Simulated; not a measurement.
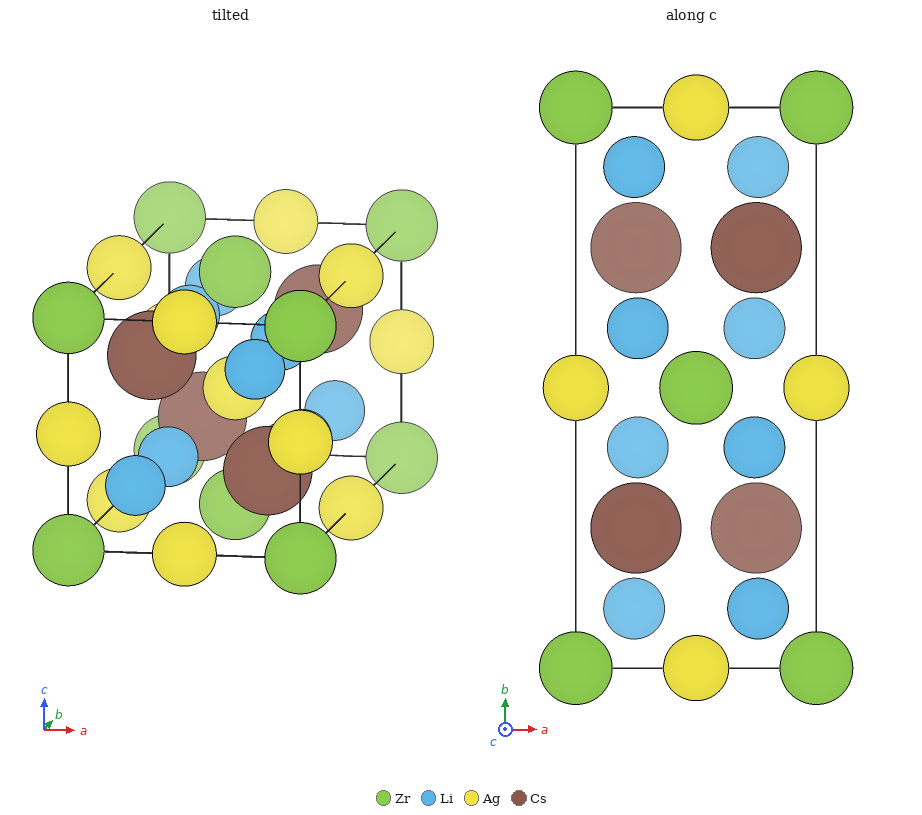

Spheres-only drawing of the structure, looking slightly off an axis and along the c axis. The edges of the conventional unit cell are marked. Cell: a = 5.71 Å, b = 13.31 Å, c = 5.72 Å, α = 90.00°, β = 90.00°, γ = 90.00°.

Shown is a generated cell, made by putting these elements into a known structure type (the compound may or may not exist in this form), as it stood before any relaxation. A calculation with the program used it as input.

Q: Describe the arrangement of the atoms.

A: The stoichiometry is Cs2Li4ZrAg2. Its lattice is base-centred orthorhombic, its space group C222 (No. 21). Cell content: 4 Cs, 8 Li, 2 Zr, 4 Ag, that is 2 formula units.

All computed values are from DFT, PAW plane waves, PBE, spin-orbit. Settings: E_cut = 420 eV, k-points about 0.27 Å⁻¹ apart, Fermi-Dirac smearing of 0.1 eV, no moments seeded, so the run stays non-magnetic, spinor wavefunctions.

Q: How large a gap does the method give, if there is one?

A: A metal: bands cross the Fermi level.

Q: What are the atomic charges by Bader's partition?

A: Cs +0.21 e; Li +0.73 e; Zr -0.13 e; Ag -1.64 to -1.57 e.

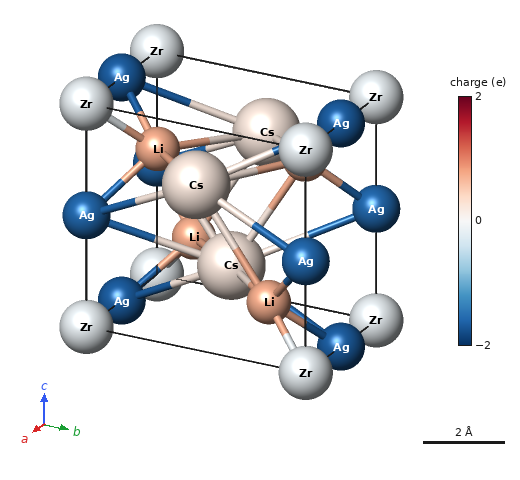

The atoms coloured by those charges. The run's cell of 9 atoms is drawn, so axes and origin can differ from the first picture.

Q: Can this geometry be taken as optimised?

A: No. The largest force is 1.68 eV/Å, on Li. The pressure is 8.8 GPa, so the cell would expand.

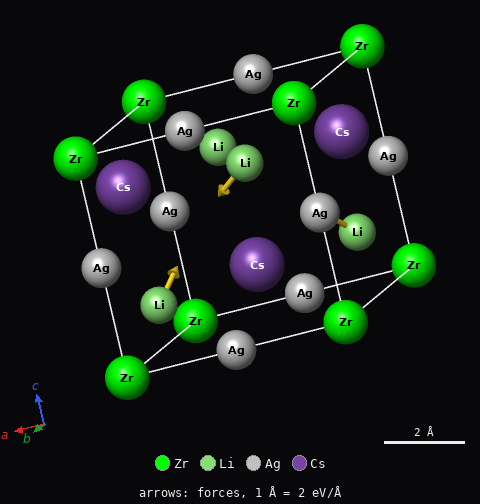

The forces as arrows. The run's cell of 9 atoms is drawn, so axes and origin can differ from the first picture.

Timing: the run behind this (9 atoms in its input) took 1.9 min of wall time on 4 threads (processor not recorded). The program was a development build.
